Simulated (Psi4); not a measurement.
## Molecular dynamics, with input and output: ZnHClO (part 1 of 2)

The run: molecular dynamics of ZnHClO, SMILES [OH][Zn][Cl]. Method and program: BLYP/def2-SVP, RKS, dispersion D4 (Psi4 1.11).

The geometry comes from this level: PBE0-D4/def2-TZVP.

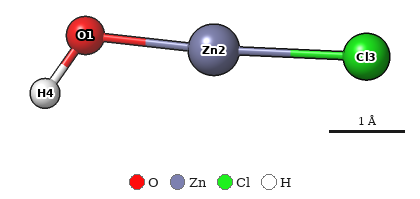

Fig. 1: The input geometry (ball-and-stick view, seen at a tilt; atoms are numbered from 1 in the order of the input). Sticks mark near contacts. Bond lengths as drawn: Cl–Zn 2.08 Å, H–O 0.96 Å and O–Zn 1.77 Å.

The input (run.py):
```python
import numpy as np
from ase.calculators.psi4 import Psi4
from ase.io import read
from ase import units
from ase.md.velocitydistribution import MaxwellBoltzmannDistribution, Stationary
from ase.md.verlet import VelocityVerlet

a = read('clhozn.xyz')
calc = Psi4(atoms=a, method='blyp-d4', basis='def2-SVP', memory='1600MB', num_threads=1, charge=0, multiplicity=1, label='clhozn')
a.calc = calc

MaxwellBoltzmannDistribution(a, temperature_K=100.0, rng=np.random.default_rng(750))
Stationary(a)
dyn = VelocityVerlet(a, 0.25 * units.fs)
def show():
    ep, ek = a.get_potential_energy(), a.get_kinetic_energy()
    print(f'step {dyn.nsteps:3d}  Epot {ep:14.6f}  Ekin {ek:9.6f}  Etot {ep + ek:14.6f} eV  T {a.get_temperature():7.1f} K')
dyn.attach(show)
dyn.run(40)
```

File clhozn.xyz:
```
4
ClHOZn
O     -0.716000     0.885400    -0.620700
Zn     0.441300    -0.155500     0.214300
Cl     1.897200    -1.276500     1.196100
H     -1.567100     0.486300    -0.810000
```

Hardware: 1 thread of Intel Xeon (Granite Rapids), 12 GiB of memory available, shared host.

Run as:
```bash
python run.py
```

Log:
```
gradient() will perform analytic gradient computation.

   => Loading Basis Set <=

    Name: DEF2-SVP
    Role: ORBITAL
    Keyword: BASIS

   => BLYP-D4(BJ,EEQ)ATM: Empirical Dispersion <=

        a1 =       0.444889
        a2 =       4.093301
       alp =      16.000000
        s6 =       1.000000
        s8 =       2.340767
        s9 =       1.000000
        ga =       3.000000
        gc =       2.000000
        wf =       6.000000

         ---------------------------------------------------------
                                   SCF
                              RKS Reference
                        1 Threads,   1525 MiB Core
         ---------------------------------------------------------

  ==> Geometry <==

    Molecular point group: c1
    Full point group: C1

    Geometry (in Angstrom), charge = 0, multiplicity = 1:

       Center              X                  Y                   Z               Mass
    ------------   -----------------  -----------------  -----------------  -----------------
         O           -1.439451876261     1.243337876851    -0.969412507959    15.994914619570
         ZN          -0.265017267399     0.191796635993    -0.184534877398    63.929142010000
         CL           1.209960470217    -0.946158614156     0.813529819826    34.968852682000
         H           -2.326488206412     0.930323815465    -1.136484713502     1.007825032230

  Running in c1 symmetry.

  Rotational constants: A =     25.27025  B =      0.08665  C =      0.08638 [cm^-1]
  Rotational constants: A = 757583.04944  B =   2597.66033  C =   2589.54981 [MHz]
  Nuclear repulsion =  231.504265183810162

  Charge       = 0
  Multiplicity = 1
  Electrons    = 56
  Nalpha       = 28
  Nbeta        = 28

  ==> Algorithm <==

  SCF Algorithm Type is DF.
  DIIS enabled.
  MOM disabled.
  Fractional occupation disabled.
  Guess Type is SAD.
  Energy threshold   = 1.00e-08
  Density threshold  = 1.00e-08
  Integral threshold = 1.00e-12

  ==> Primary Basis <==

  Basis Set: DEF2-SVP
    Blend: DEF2-SVP
    Number of shells: 28
    Number of basis functions: 68
    Number of Cartesian functions: 75
    Spherical Harmonics?: true
    Max angular momentum: 3

  ==> DFT Potential <==

   => LibXC <=

    Version 7.1.2

   => Composite Functional: BLYP-D4BJEEQATM <=

    BLYP GGA Exchange-Correlation Functional

    Deriv               =              1
    GGA                 =           TRUE
    Meta                =          FALSE

    Exchange Hybrid     =          FALSE
    MP2 Hybrid          =          FALSE

   => Exchange Functionals <=

    1.0000     XC_GGA_X_B88

   => Correlation Functionals <=

    1.0000     XC_GGA_C_LYP

   => LibXC Density Thresholds  <==

    XC_GGA_C_LYP:  1.00E-14
    XC_GGA_X_B88:  1.00E-15

   => Molecular Quadrature <=

    Radial Scheme          =       TREUTLER
    Pruning Scheme         =           NONE
    Nuclear Scheme         =       TREUTLER

    Blocking Scheme        =         OCTREE
    BS radius alpha        =              1
    Pruning alpha          =              1
    Radial Points          =             75
    Spherical Points       =            302
    Total Points           =          87108
    Total Blocks           =            714
    Max Points             =            256
    Max Functions          =             66
    Weights Tolerance      =       1.00E-15

   => Loading Basis Set <=

    Name: (DEF2-SVP AUX)
    Role: JKFIT
    Keyword: DF_BASIS_SCF

  ==> Integral Setup <==

  DFHelper Memory: AOs need 0.019 GiB; user supplied 1.007 GiB.
  SCF_SUBTYPE=INCORE selected. In-core MEM_DF algorithm will be used.
  Using in-core AOs.

  ==> MemDFJK: Density-Fitted J/K Matrices <==

    J tasked:                   Yes
    K tasked:                    No
    wK tasked:                   No
    Memory [MiB]:              1031
    Algorithm:                 Core
    Schwarz Cutoff:           1E-12
    Mask sparsity (%):       4.8010
    Fitting Condition:        1E-10

   => Auxiliary Basis Set <=

  Basis Set: (DEF2-SVP AUX)
    Blend: DEF2-UNIVERSAL-JKFIT
    Number of shells: 127
    Number of basis functions: 487
    Number of Cartesian functions: 645
    Spherical Harmonics?: true
    Max angular momentum: 6

  Cached 100.0% of DFT collocation blocks in 0.111 [GiB].

  Minimum eigenvalue in the overlap matrix is 2.7162833042E-02.
  Reciprocal condition number of the overlap matrix is 7.5690759141E-03.
    Using symmetric orthogonalization.

  ==> Pre-Iterations <==

  SCF Guess: Superposition of Atomic Densities via on-the-fly atomic UHF (no occupation information).

   -------------------------
    Irrep   Nso     Nmo
   -------------------------
     A         68      68
   -------------------------
    Total      68      68
   -------------------------

  ==> Iterations <==

                           Total Energy        Delta E     RMS |[F,P]|

   @DF-RKS iter SAD: -2312.14560580354600   -2.31215e+03   0.00000e+00
   @DF-RKS iter   1: -2312.90811860571876   -7.62513e-01   3.52795e-02 DIIS/ADIIS
   @DF-RKS iter   2: -2277.49502201624591    3.54131e+01   6.45188e-02 DIIS/ADIIS
   @DF-RKS iter   3: -2313.02062214968828   -3.55256e+01   2.87164e-02 DIIS/ADIIS
   @DF-RKS iter   4: -2314.15111565132156   -1.13049e+00   2.16282e-02 DIIS/ADIIS
   @DF-RKS iter   5: -2314.98912326075651   -8.38008e-01   8.36244e-03 DIIS/ADIIS
   @DF-RKS iter   6: -2315.05228287517502   -6.31596e-02   3.10557e-03 DIIS/ADIIS
   @DF-RKS iter   7: -2315.07476575883402   -2.24829e-02   1.56570e-03 DIIS/ADIIS
   @DF-RKS iter   8: -2315.07960815809611   -4.84240e-03   6.53339e-04 DIIS/ADIIS
   @DF-RKS iter   9: -2315.08010718353580   -4.99025e-04   1.60516e-04 DIIS/ADIIS
   @DF-RKS iter  10: -2315.08014064671761   -3.34632e-05   3.96998e-05 DIIS
   @DF-RKS iter  11: -2315.08014282003751   -2.17332e-06   1.69097e-05 DIIS
   @DF-RKS iter  12: -2315.08014324895476   -4.28917e-07   2.81941e-06 DIIS
   @DF-RKS iter  13: -2315.08014326508692   -1.61322e-08   4.04205e-07 DIIS
   @DF-RKS iter  14: -2315.08014326542843   -3.41515e-10   4.42327e-08 DIIS
   @DF-RKS iter  15: -2315.08014326543434   -5.91172e-12   6.76008e-09 DIIS
  Energy and wave function converged.

  ==> Post-Iterations <==

   Electrons on quadrature grid:
      Ntotal   =   56.0000013259 ; deviation = 1.326e-06

    Orbital Energies [Eh]
    ---------------------

    Doubly Occupied:

       1A   -345.860474     2A   -100.672944     3A    -41.725364
       4A    -36.817706     5A    -36.817161     6A    -36.816362
       7A    -18.759721     8A     -9.139230     9A     -6.975856
      10A     -6.968481    11A     -6.968368    12A     -4.636828
      13A     -3.075098    14A     -3.074331    15A     -3.073657
      16A     -0.845092    17A     -0.702736    18A     -0.473311
      19A     -0.440621    20A     -0.438606    21A     -0.431883
      22A     -0.431876    23A     -0.374223    24A     -0.315521
      25A     -0.261872    26A     -0.256131    27A     -0.247521
      28A     -0.225942

    Virtual:

      29A     -0.069662    30A      0.024704    31A      0.034536
      32A      0.063785    33A      0.092035    34A      0.308963
      35A      0.528772    36A      0.577800    37A      0.716876
      38A      0.719896    39A      0.731625    40A      0.752375
      41A      0.752386    42A      0.828499    43A      0.829497
      44A      0.920594    45A      0.922772    46A      0.996491
      47A      1.074817    48A      1.222962    49A      1.225979
      50A      1.251414    51A      1.283362    52A      1.444342
      53A      1.492211    54A      1.556946    55A      1.811879
      56A      2.174375    57A      2.625758    58A      2.755936
      59A      2.910150    60A      3.023401    61A      3.623640
      62A      6.366534    63A      6.366539    64A      6.367148
      65A      6.367153    66A      6.369761    67A      6.371171
      68A      6.405779

    Final Occupation by Irrep:
              A
    DOCC [    28 ]
    NA   [    28 ]
    NB   [    28 ]

  @DF-RKS Final Energy: -2315.08014326543434

   => Energetics <=

    Nuclear Repulsion Energy =            231.5042651838101619
    One-Electron Energy =               -3682.8160441394898044
    Two-Electron Energy =                1244.6860580243601362
    DFT Exchange-Correlation Energy =    -108.4498693815997399
    Empirical Dispersion Energy =          -0.0045529525149437
    VV10 Nonlocal Energy =                  0.0000000000000000
    Total Energy =                      -2315.0801432654343444

Computation Completed

Properties will be evaluated at   0.000000,   0.000000,   0.000000 [a0]

Properties computed using the SCF density matrix

 Multipole Moments:

 ------------------------------------------------------------------------------------
     Multipole            Electronic (a.u.)      Nuclear  (a.u.)        Total (a.u.)
 ------------------------------------------------------------------------------------

 L = 1.  Multiply by 2.5417464519 to convert [e a0] to [Debye]
 Dipole X            :          1.6369625           -2.3116892           -0.6747267
 Dipole Y            :         -1.1414305            1.0322241           -0.1092064
 Dipole Z            :          0.9012614           -1.1297239           -0.2284625
 Magnitude           :                                                    0.7206784

 ------------------------------------------------------------------------------------

	total time  =          1 seconds =       0.02 minutes

         ------------------------------------------------------------
                                   SCF GRAD
         ------------------------------------------------------------

  ==> Geometry <==

    Molecular point group: c1
    Full point group: C1

    Geometry (in Angstrom), charge = 0, multiplicity = 1:

       Center              X                  Y                   Z               Mass
    ------------   -----------------  -----------------  -----------------  -----------------
         O           -1.439451876261     1.243337876851    -0.969412507959    15.994914619570
         ZN          -0.265017267399     0.191796635993    -0.184534877398    63.929142010000
         CL           1.209960470217    -0.946158614156     0.813529819826    34.968852682000
         H           -2.326488206412     0.930323815465    -1.136484713502     1.007825032230

  Nuclear repulsion =  231.504265183810162

  ==> Basis Set <==

  Basis Set: DEF2-SVP
    Blend: DEF2-SVP
    Number of shells: 28
    Number of basis functions: 68
    Number of Cartesian functions: 75
    Spherical Harmonics?: true
    Max angular momentum: 3

  ==> DFJKGrad: Density-Fitted SCF Gradients <==

    Gradient:                    1
    J tasked:                  Yes
    K tasked:                   No
    wK tasked:                  No
    Integrals threads:           1
    Memory [MiB]:             1144
    Schwarz Cutoff:          1E-12
    Fitting Condition:       1E-10

   => Auxiliary Basis Set <=

  Basis Set: (DEF2-SVP AUX)
    Blend: DEF2-UNIVERSAL-JKFIT
    Number of shells: 127
    Number of basis functions: 487
    Number of Cartesian functions: 645
    Spherical Harmonics?: true
    Max angular momentum: 6

  ==> DFT Potential <==

   => LibXC <=

    Version 7.1.2

   => Composite Functional: BLYP-D4BJEEQATM <=

    BLYP GGA Exchange-Correlation Functional

    Deriv               =              1
    GGA                 =           TRUE
    Meta                =          FALSE

    Exchange Hybrid     =          FALSE
    MP2 Hybrid          =          FALSE

   => Exchange Functionals <=

    1.0000     XC_GGA_X_B88

   => Correlation Functionals <=

    1.0000     XC_GGA_C_LYP

   => LibXC Density Thresholds  <==

    XC_GGA_C_LYP:  1.00E-14
    XC_GGA_X_B88:  1.00E-15

   => Molecular Quadrature <=

    Radial Scheme          =       TREUTLER
    Pruning Scheme         =           NONE
    Nuclear Scheme         =       TREUTLER

    Blocking Scheme        =         OCTREE
    BS radius alpha        =              1
    Pruning alpha          =              1
    Radial Points          =             75
    Spherical Points       =            302
    Total Points           =          87108
    Total Blocks           =            714
    Max Points             =            256
    Max Functions          =             66
    Weights Tolerance      =       1.00E-15

  -Total Gradient:
     Atom            X                  Y                   Z
    ------   -----------------  -----------------  -----------------
       1       -0.014329310391    -0.016739002024     0.002107500823
       2       -0.000837243545     0.006154212735    -0.003611100724
       3       -0.001795527240     0.000464659878    -0.000373262251
       4        0.016942614482     0.010108384179     0.001757321265

	total time  =          1 seconds =       0.02 minutes
```

Standard output:
```
step   0  Epot  -62996.548135  Ekin  0.052598  Etot  -62996.495537 eV  T   101.7 K
step   1  Epot  -62996.546534  Ekin  0.051007  Etot  -62996.495527 eV  T    98.7 K
step   2  Epot  -62996.545436  Ekin  0.049916  Etot  -62996.495520 eV  T    96.5 K
step   3  Epot  -62996.544938  Ekin  0.049419  Etot  -62996.495519 eV  T    95.6 K
step   4  Epot  -62996.545049  Ekin  0.049526  Etot  -62996.495524 eV  T    95.8 K
step   5  Epot  -62996.545690  Ekin  0.050157  Etot  -62996.495533 eV  T    97.0 K
step   6  Epot  -62996.546706  Ekin  0.051161  Etot  -62996.495545 eV  T    99.0 K
step   7  Epot  -62996.547891  Ekin  0.052333  Etot  -62996.495558 eV  T   101.2 K
step   8  Epot  -62996.549021  Ekin  0.053450  Etot  -62996.495571 eV  T   103.4 K
step   9  Epot  -62996.549882  Ekin  0.054302  Etot  -62996.495580 eV  T   105.0 K
step  10  Epot  -62996.550303  Ekin  0.054718  Etot  -62996.495585 eV  T   105.8 K
step  11  Epot  -62996.550176  Ekin  0.054591  Etot  -62996.495586 eV  T   105.6 K
step  12  Epot  -62996.549465  Ekin  0.053883  Etot  -62996.495582 eV  T   104.2 K
step  13  Epot  -62996.548207  Ekin  0.052633  Etot  -62996.495573 eV  T   101.8 K
step  14  Epot  -62996.546504  Ekin  0.050942  Etot  -62996.495562 eV  T    98.5 K
step  15  Epot  -62996.544508  Ekin  0.048960  Etot  -62996.495548 eV  T    94.7 K
step  16  Epot  -62996.542402  Ekin  0.046869  Etot  -62996.495534 eV  T    90.6 K
step  17  Epot  -62996.540379  Ekin  0.044859  Etot  -62996.495520 eV  T    86.8 K
step  18  Epot  -62996.538619  Ekin  0.043111  Etot  -62996.495508 eV  T    83.4 K
step  19  Epot  -62996.537275  Ekin  0.041777  Etot  -62996.495498 eV  T    80.8 K
step  20  Epot  -62996.536459  Ekin  0.040967  Etot  -62996.495492 eV  T    79.2 K
step  21  Epot  -62996.536226  Ekin  0.040737  Etot  -62996.495489 eV  T    78.8 K
step  22  Epot  -62996.536576  Ekin  0.041087  Etot  -62996.495489 eV  T    79.5 K
step  23  Epot  -62996.537451  Ekin  0.041959  Etot  -62996.495493 eV  T    81.2 K
step  24  Epot  -62996.538740  Ekin  0.043241  Etot  -62996.495499 eV  T    83.6 K
step  25  Epot  -62996.540287  Ekin  0.044781  Etot  -62996.495506 eV  T    86.6 K
step  26  Epot  -62996.541911  Ekin  0.046396  Etot  -62996.495515 eV  T    89.7 K
step  27  Epot  -62996.543419  Ekin  0.047896  Etot  -62996.495523 eV  T    92.6 K
step  28  Epot  -62996.544628  Ekin  0.049100  Etot  -62996.495528 eV  T    95.0 K
step  29  Epot  -62996.545389  Ekin  0.049858  Etot  -62996.495531 eV  T    96.4 K
step  30  Epot  -62996.545603  Ekin  0.050075  Etot  -62996.495529 eV  T    96.8 K
step  31  Epot  -62996.545240  Ekin  0.049719  Etot  -62996.495522 eV  T    96.2 K
step  32  Epot  -62996.544346  Ekin  0.048836  Etot  -62996.495510 eV  T    94.5 K
step  33  Epot  -62996.543043  Ekin  0.047549  Etot  -62996.495494 eV  T    92.0 K
step  34  Epot  -62996.541516  Ekin  0.046041  Etot  -62996.495476 eV  T    89.0 K
step  35  Epot  -62996.539994  Ekin  0.044538  Etot  -62996.495456 eV  T    86.1 K
step  36  Epot  -62996.538717  Ekin  0.043279  Etot  -62996.495438 eV  T    83.7 K
step  37  Epot  -62996.537904  Ekin  0.042481  Etot  -62996.495423 eV  T    82.2 K
step  38  Epot  -62996.537716  Ekin  0.042303  Etot  -62996.495414 eV  T    81.8 K
step  39  Epot  -62996.538237  Ekin  0.042827  Etot  -62996.495410 eV  T    82.8 K
step  40  Epot  -62996.539456  Ekin  0.044043  Etot  -62996.495412 eV  T    85.2 K
```

Cost: the Psi4 run behind this (4 atoms in its input) needed 88 s of wall time on one thread of Intel Xeon 6975P-C (Granite Rapids). The machine was shared with other jobs, which can slow a run.
